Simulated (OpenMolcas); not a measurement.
# Si2NH6 (SMILES [SiH2]N[SiH3]), step by step, part 3 of 4

OpenMolcas 26.06. Earlier steps stand in the parts before.

## Step 5: The energy along one coordinate at SC-NEVPT2(3,3)/ANO-R1 (sfX2C, RICD fitting, pt2 variant SC-NEVPT2) (run 4)

File step4.input:

```
>>> EXPORT MOLCAS_PRINT=2
>>> COPY $CurrDir/step2.RasOrb $Project.RasOrb
>>> ForEach K in (1, 2, 3, 4, 5, 6, 7, 8, 9)

&GATEWAY
 Coord
 $CurrDir/point$K.xyz
 Basis
 ANO-R1
 Group
 NoSym
 RICD

&SEWARD

&RASSCF
 FileOrb
 $Project.RasOrb
 Spin
 2
 Nactel
 3 0 0
 Inactive
 19
 Ras2
 3
 OrbListing
 Nothing

&CASPT2
 SC-NEVPT2
 Frozen
 11
>>> EndDo
```

Command:

```bash
$ export MOLCAS_MEM=1860
$ pymolcas step4.input > step4.log
```

The program printed:

```text
--- Start Module: gateway ---

                                              &GATEWAY

                       available to each process: 1.9 GB of memory, 1 thread

++    Symmetry information:
      ---------------------

                    Character Table for C1

                             E
                    a        1  x, y, xy, Rz, z, xz, Ry, yz, Rx, I
--

++    Basis set information:
      ----------------------

      Basis set label: SI.ANO-R...4S3P1D.

      Electronic valence basis set:
      ------------------
      Associated Effective Charge  14.000000 au
      Associated Actual Charge     14.000000 au
      Nuclear Model: Finite nucleus - Gaussian distribution
        Gaussian exponent, Xi/bohr**(-2):  4.34677E+08

      Shell  nPrim  nBasis  Cartesian Spherical Contaminant
         s      16       4        X
         p      11       3        X
         d       7       1                 X

      Basis set label: N.ANO-R...3S2P1D.

      Electronic valence basis set:
      ------------------
      Associated Effective Charge   7.000000 au
      Associated Actual Charge      7.000000 au
      Nuclear Model: Finite nucleus - Gaussian distribution
        Gaussian exponent, Xi/bohr**(-2):  6.28656E+08

      Shell  nPrim  nBasis  Cartesian Spherical Contaminant
         s      13       3        X
         p       8       2        X
         d       4       1                 X

      Basis set label: SI.ANO-R...4S3P1D.

      Electronic valence basis set:
      ------------------
      Associated Effective Charge  14.000000 au
      Associated Actual Charge     14.000000 au
      Nuclear Model: Finite nucleus - Gaussian distribution
        Gaussian exponent, Xi/bohr**(-2):  4.34677E+08

      Shell  nPrim  nBasis  Cartesian Spherical Contaminant
         s      16       4        X
         p      11       3        X
         d       7       1                 X

      Basis set label: H.ANO-R...2S1P.

      Electronic valence basis set:
      ------------------
      Associated Effective Charge   1.000000 au
      Associated Actual Charge      1.000000 au
      Nuclear Model: Finite nucleus - Gaussian distribution
        Gaussian exponent, Xi/bohr**(-2):  2.12482E+09

      Shell  nPrim  nBasis  Cartesian Spherical Contaminant
         s       7       2        X
         p       4       1        X
--

++    Molecular structure info:
      -------------------------

                    ************************************************
                    **** Cartesian Coordinates / bohr, angstrom ****
                    ************************************************

     Center  Label                x              y              z                     x              y              z
        1      SI1             -2.005806       1.692091      -1.608637             -1.061427       0.895416      -0.851254
        2      N2               0.372087       1.182591       0.047621              0.196900       0.625800       0.025200
        3      SI3              1.155945      -1.550520       1.663337              0.611700      -0.820500       0.880200
[... 5 lines of this table left out ...]
        9      H9               1.080167      -1.186181       4.451061              0.571600      -0.627700       2.355400

                    ***************************************
                    *    InterNuclear Distances / bohr    *
                    ***************************************

               1 SI1           2 N2            3 SI3           4 H4            5 H5            6 H6
    1 SI1      0.000000
    2 N2       2.942305        0.000000
    3 SI3      5.587219        3.270301        0.000000
    4 H4       2.817573        4.650467        5.976490        0.000000
[... 4 lines of this table left out ...]
    9 H9       7.384282        5.050024        2.812453        8.190379        9.664905        5.624940

               7 H7            8 H8            9 H9
    7 H7       0.000000
    8 H8       4.593065        0.000000
    9 H9       4.535643        4.586150        0.000000

                    *******************************************
                    *    InterNuclear Distances / angstrom    *
                    *******************************************

               1 SI1           2 N2            3 SI3           4 H4            5 H5            6 H6
    1 SI1      0.000000
    2 N2       1.557001        0.000000
    3 SI3      2.956629        1.730569        0.000000
    4 H4       1.490996        2.460921        3.162622        0.000000
[... 4 lines of this table left out ...]
    9 H9       3.907594        2.672357        1.488286        4.334162        5.114448        2.976590

               7 H7            8 H8            9 H9
    7 H7       0.000000
    8 H8       2.430546        0.000000
    9 H9       2.400159        2.426886        0.000000

                    **************************************
                    *    Valence Bond Angles / degree    *
                    **************************************
                          Atom centers                 Phi
                      2 N2       1 SI1      4 H4       107.66
                      2 N2       1 SI1      5 H5       108.73
                      4 H4       1 SI1      5 H5       110.67
                      1 SI1      2 N2       6 H6       115.07
                      7 H7       3 SI3      8 H8       109.79
                      7 H7       3 SI3      9 H9       107.51
                      8 H8       3 SI3      9 H9       109.51

[... 134 lines left out ...]
                                         RASSCF iterations: Energy and convergence statistics
[... 22 lines left out ...]
      conf/sym  111     Coeff  Weight
[... 24 lines left out ...]
      Final state energy(ies):
[... 108 lines left out ...]
      Spin density orbitals for root   1 are written to the SPDORB.1 file
[... 93 lines left out ...]
      Reference energy:        -637.0699417868
[... 16 lines left out ...]
      Total energy:            -637.4126565286
[... 293 lines left out ...]
      Convergence after 24 iterations
[... 16 lines left out ...]
      Natural orbitals and occupation numbers for root  1
[... 23 lines left out ...]
::    RASSCF root number  1 Total energy:   -637.09338203
[... 116 lines left out ...]
 ###    WARNING: User changed nr of frozen orbitals.                         ###
[... 84 lines left out ...]
      Total energy:            -637.4382083836
[... 15 lines left out ...]
      Reference weight:           0.88562
[... 299 lines left out ...]
      Note: transformation to natural orbitals
[... 12 lines left out ...]
      *                                                    Final results                                                     *
[... 20 lines left out ...]
      Von Neumann Entropy (Root   1) =  0.57921
[... 161 lines left out ...]
      Imaginary shift                            0.00
[... 40 lines left out ...]
      Reference weight:           0.88272
[... 27 lines left out ...]
::    SC-NEVPT2 Root  1     Total energy:   -637.42843707
[... 288 lines left out ...]
      printout of CI-coefficients larger than  0.05 for root  1
[... 12 lines left out ...]
++    Final optimization conditions:
[... 46 lines left out ...]
      Dipole Moment (debye):
[... 149 lines left out ...]
 Compute H0 matrices for state    1
[... 29 lines left out ...]
  FINAL SC-NEVPT2 RESULT:
[... 220 lines left out ...]
      Nuclear repulsion energy =  128.99780222
[... 89 lines left out ...]
      energy=    -636.998807
[... 17 lines left out ...]
      RASSCF energy for state  1                   -636.99880653
[... 115 lines left out ...]
      Natural orbitals for root   1 are written to the RASORB.1 file
[... 92 lines left out ...]
  FINAL PC-NEVPT2 RESULT:
[... 15 lines left out ...]
      Reference energy:        -636.9988065288
[... 286 lines left out ...]
                                         RASSCF iterations: Energy and convergence statistics
[... 22 lines left out ...]
      conf/sym  111     Coeff  Weight
[... 24 lines left out ...]
      Final state energy(ies):
[... 106 lines left out ...]
      Spin density orbitals for root   1 are written to the SPDORB.1 file
[... 93 lines left out ...]
      Reference energy:        -636.9665883673
[... 16 lines left out ...]
      Total energy:            -637.2869249594
[... 293 lines left out ...]
      Convergence after 20 iterations
[... 16 lines left out ...]
      Natural orbitals and occupation numbers for root  1
[... 23 lines left out ...]
::    RASSCF root number  1 Total energy:   -636.96934515
[... 115 lines left out ...]
 ###    WARNING: User changed nr of frozen orbitals.                         ###
[... 84 lines left out ...]
      Total energy:            -637.2861392813
[... 15 lines left out ...]
      Reference weight:           0.89062
[... 299 lines left out ...]
      Note: transformation to natural orbitals
[... 12 lines left out ...]
      *                                                    Final results                                                     *
[... 20 lines left out ...]
      Von Neumann Entropy (Root   1) =  0.81125
[... 160 lines left out ...]
      Imaginary shift                            0.00
[... 40 lines left out ...]
      Reference weight:           0.89107
[... 27 lines left out ...]
::    SC-NEVPT2 Root  1     Total energy:   -637.28597638
[... 288 lines left out ...]
      printout of CI-coefficients larger than  0.05 for root  1
[... 12 lines left out ...]
++    Final optimization conditions:
[... 46 lines left out ...]
      Dipole Moment (debye):
[... 23 lines left out ...]
      Total electronic spin=    1.000000
--

      LoProp population analysis for root number:  1
      -----------------------------------------------

++    LoProp analysis:
      ----------------

++    Static properties:
      ------------------

      LoProp Charges per center

                   SI1      N2       SI3      H4       H5       H6       H7       H8       H9
      Nuclear     14.0000   7.0000  14.0000   1.0000   1.0000   1.0000   1.0000   1.0000   1.0000
      Electronic -13.8377  -7.6386 -13.4308  -1.0805  -1.0821  -0.6522  -1.0982  -1.0794  -1.1004

      Total        0.1623  -0.6386   0.5692  -0.0805  -0.0821   0.3478  -0.0982  -0.0794  -0.1004
--

      Natural Bond Order analysis for root number:  1

++    Natural Bond Order analysis
      ---------------------------
      Based on LoProp computed density
      -------------------------------------------------------------------------------------
      Atom A       Atom B       Bond Order | Atom A       Atom B       Bond Order
        SI1          H4             0.795  |   SI3          H8             0.816
        SI3          H7             0.802  |   SI3          H9             0.806
      -------------------------------------------------------------------------------------
      NBO located      6.437 electrons involved in    4 bonds.
      NBO located      0.981 non-bonded electrons on atom SI1
      NBO located      0.998 non-bonded electrons on atom SI1
      NBO located      1.000 non-bonded electrons on atom SI1
      NBO located      1.000 non-bonded electrons on atom SI1
      NBO located      1.000 non-bonded electrons on atom SI1
      NBO located      0.998 non-bonded electrons on atom N2
      NBO located      0.975 non-bonded electrons on atom SI3
      NBO located      1.000 non-bonded electrons on atom SI3
      NBO located      0.999 non-bonded electrons on atom SI3
      NBO located      0.992 non-bonded electrons on atom SI3
      NBO located      0.993 non-bonded electrons on atom SI3
      The remaining    5.866 electrons are to be considered as diffuse
--

--

      Average orbitals are written to the RASORB file
      Natural orbitals for root   1 are written to the RASORB.1 file
      Spin density orbitals for root   1 are written to the SPDORB.1 file

--- Stop Module: rasscf /rc=_RC_ALL_IS_WELL_ ---
--- Module rasscf spent 3 seconds ---

--- Start Module: caspt2 ---

                                              &CASPT2

                       available to each process: 1.9 GB of memory, 1 thread

 ###############################################################################
 ###    WARNING: User changed nr of frozen orbitals.                         ###
 ###############################################################################

++    Wave function specifications:
      -----------------------------

      Number of closed shell electrons          16
      Number of electrons in active shells       3
      Max number of holes in RAS1 space          0
      Max number of electrons in RAS3 space      0
      Number of inactive orbitals                8
      Number of active orbitals                  3
      Number of secondary orbitals              58
      Spin quantum number                      0.5
      State symmetry                             1
      Number of CSFs                             8
      Number of CASSCF root(s) available         1
      NEVPT2 state passed to geometry opt.       1
      A file JOBMIX will be created
      This is a CASSCF or RASSCF reference function
--

++    Orbital specifications:
      -----------------------

      Symmetry species                           1
                                                 a
      Frozen orbitals                           11
      Inactive orbitals                          8
      Active orbitals                            3
      Secondary orbitals                        58
      Deleted orbitals                           0
      Number of basis functions                 80
--

++    NEVPT2 specifications:
      ----------------------

      Type of calculation                        SS-NEVPT2
      Internal contraction for energies          partially and strongly contracted
                                                 (PC-NEVPT2 and SC-NEVPT2)
      Denominator threshold for SC-NEVPT2        1.00E-09
      Fock operator                              state-specific
      0th-order Hamiltonian                      DYALL
      IPEA shift                                 0.00
      Real shift                                 0.00
      Imaginary shift                            0.00
      The input orbitals will be transformed to quasi-canonical
--

--------------------------------------------------------------------------------
 Estimated memory requirements:
  POLY3 :                   250248
  RHS:                      392236
  SIGMA :                   414256
  PRPCTL:                        0
 Available workspace:    232486298

++ NEVPT2 computation for group   1

********************************************************************************
 Multi-State initialization phase begins for group   1
--------------------------------------------------------------------------------
********************************************************************************
 Compute H0 matrices for state    1
--------------------------------------------------------------------------------
--------------------------------------------------------------------------------
 H0 matrices have been computed.

********************************************************************************
  NEVPT2 EQUATION SOLUTION
--------------------------------------------------------------------------------

  Total nr of NEVPT2 parameters:
   Before reduction:      225411
   After  reduction:      217126

 Variance of |WF0>:       0.9543292596
-----------------------------------------------------------------------------------------------------------------------------

  FINAL PC-NEVPT2 RESULT:

      Reference energy:        -636.9704798019
      E2 (Non-variational):      -0.3149452386
      E2 (Variational):          -0.3149452386
      Total energy:            -637.2854250405
      Residual norm:              0.0000000000
      Reference weight:           0.89128

      Contributions to the PC-NEVPT2 correlation energy
      Active & Virtual Only:         -0.0066888456
      One Inactive Excited:          -0.0629727008
      Two Inactive Excited:          -0.2452836922

  FINAL SC-NEVPT2 RESULT:

      Reference energy:        -636.9704798019
      E2 (Non-variational):      -0.3149281266
      E2 (Variational):          -0.3149281266
      Total energy:            -637.2854079284
      Residual norm:              0.0000000000
      Reference weight:           0.89132

      Contributions to the SC-NEVPT2 correlation energy
      Active & Virtual only:         -0.0066888901
      One Inactive Excited:          -0.0629555593
      Two Inactive Excited:          -0.2452836771

   (Skip denominator check etc. with SC-NEVPT2 wavefunction)

   (Skipping property calculation,
    use PROP keyword to activate)
--

  Total SC-NEVPT2 energies:
::    SC-NEVPT2 Root  1     Total energy:   -637.28540793

  A NEW JOBIPH FILE NAMED 'JOBMIX' IS PREPARED.
********************************************************************************
--- Stop Module: caspt2 /rc=_RC_ALL_IS_WELL_ ---

>>> END FOREACH

.##################.
.# Happy landing! #.
.##################.

    Timing: Wall=73.81 User=66.42 System=7.26
```

It took 74 s on 1 thread of Arm Neoverse V1, shared host; peak memory 0.078 GiB.

The scan, from its lowest point:

```tsv
N2–Si1 (Å)	energy (kJ/mol)
1.557	65.0
1.730	0.0
1.903	23.5
2.162	115.8
2.508	256.5
2.940	395.1
3.459	397.2
4.151	397.6
5.189	399.0
```

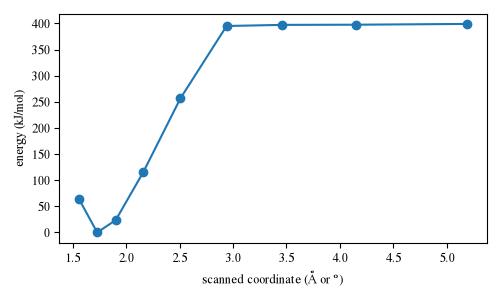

Energy along the scan.

(Part 3 of 4 ends here.)
